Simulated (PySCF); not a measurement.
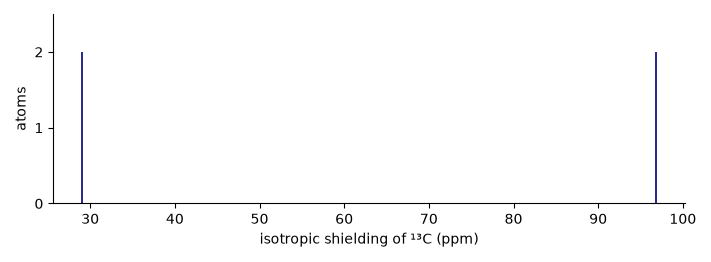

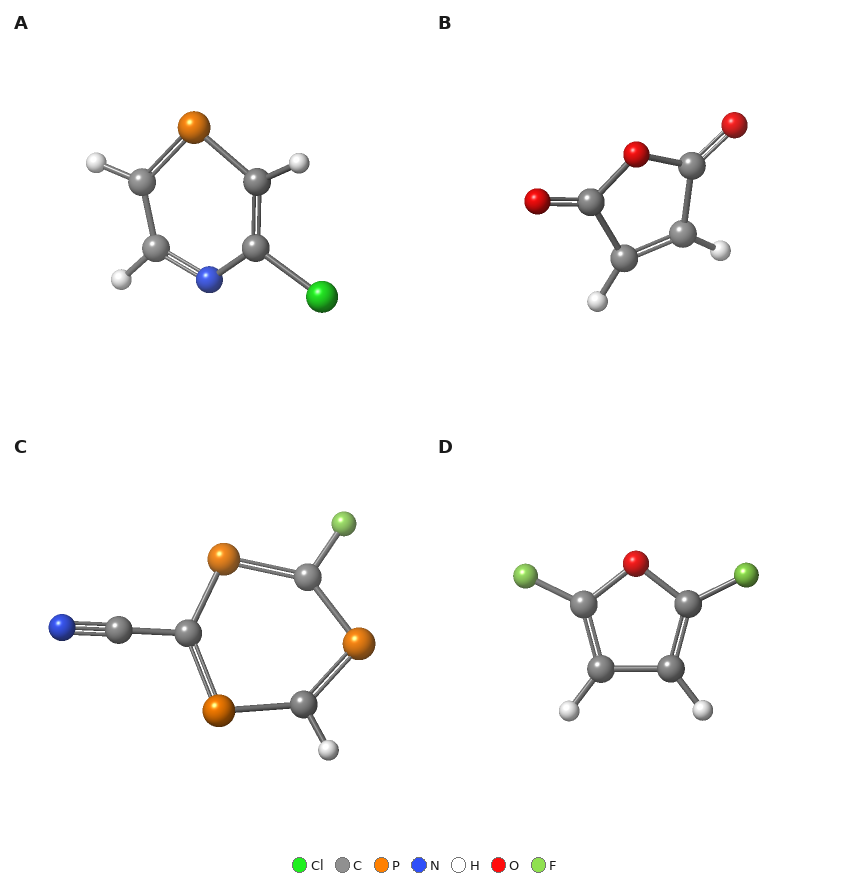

The sticks are computed shieldings of one of the molecules, for one fixed geometry (GFN2-xTB) with near-equal lines merged to their mean. Low shielding means a high chemical shift. Method: GIAO PBE0/pcSseg-1 NMR shielding, non-relativistic, gas phase (PySCF 2.14.0).

Match the spectrum to a structure.

Answer. D, `Fc1ccc(F)o1`. Its 4 C atoms give lines at 29.0 (2 atoms), 96.8 (2 atoms) ppm.

The geometry is semi-empirical. Around P such bond lengths and angles can be off by a tenth of an ångström or more and by several degrees, and values that hang on the shape move with them.

Run times: 4 timed runs behind this (PBE0/pcSseg-1 NMR shielding) took 7.4 to 35 s of wall time each, on one thread of various AMD EPYC and Intel Xeon processors. Shared hosts.
